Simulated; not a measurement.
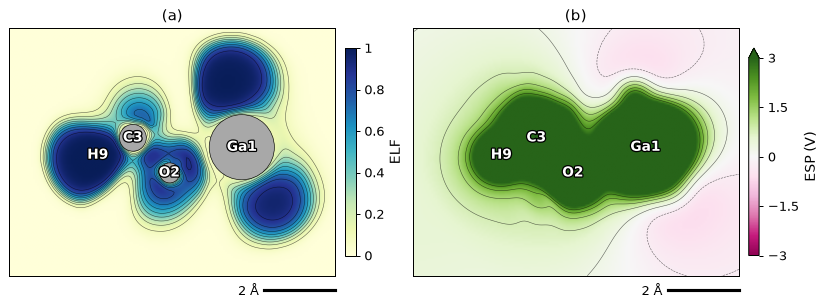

CH8AsGaO. (a) electron localisation function; (b) molecular electrostatic potential on the plane of atoms Ga1, O2 and C3. Grey discs cover the atomic cores in the ELF map.

The product side of a reaction path; geometry: PBE0-D4/def2-TZVP.

The calculation used an electronic-structure code, RKS PBE0-D4/def2-TZVPP.

The calculation's input:

```
crystal:
  periodic: [false, false, false]
  atoms:
    - {symbol: Ga, position_ang: [-1.297078, -0.309161, 0.857768]}
    - {symbol: O, position_ang: [0.691814, 0.481856, 0.615764]}
    - {symbol: C, position_ang: [0.888902, 1.413000, -0.451529]}
    - {symbol: H, position_ang: [-1.304220, -0.505628, 2.415791]}
    - {symbol: H, position_ang: [-2.061946, 0.876621, 0.158602]}
    - {symbol: H, position_ang: [1.225979, -0.304346, 0.451084]}
    - {symbol: As, position_ang: [-0.982327, -2.345150, -0.480344]}
    - {symbol: H, position_ang: [0.269079, 2.278230, -0.229055]}
    - {symbol: H, position_ang: [1.937379, 1.712583, -0.491838]}
    - {symbol: H, position_ang: [0.579443, 0.983869, -1.407495]}
    - {symbol: H, position_ang: [0.351252, -2.677943, 0.187470]}
    - {symbol: H, position_ang: [-0.298175, -1.603833, -1.626217]}
basis:
  gaussian: {orbitals: def2-TZVPP}
hamiltonian: {xc: pbe0, dispersion: d4}
output: {orbitals: {seedname: orbitals}}
```

Launched as:

```sh
dft run in.yaml --threads 8 --pin off --events-out ev --progress --plain --max-ram 19148MiB
```

> Read the bonding off the picture.

The plane passes through Ga, O, C and H nuclei. C–O (1.43 Å): the ELF peaks at about 0.90 between the atoms (a polar covalent bond). Ga–O (2.15 Å): the ELF peaks at about 0.90 in the valence shell of O, 0.6 Å from its nucleus, and is about 0.20 at the midpoint. C–H (1.09 Å): the ELF climbs to about 1 towards the hydrogen, as it does in any bond to H: an ordinary covalent bond to hydrogen. Outside the dense part of the molecule the potential is most negative (−0.6 V) near H4, which lies off the plane.

Time and hardware: a run of the PBE0-D4/def2-TZVPP calculation behind this (12 atoms in its input) needed 3 s of wall time on 8 threads of Arm Neoverse V2. The host was shared, and the program was a development build.
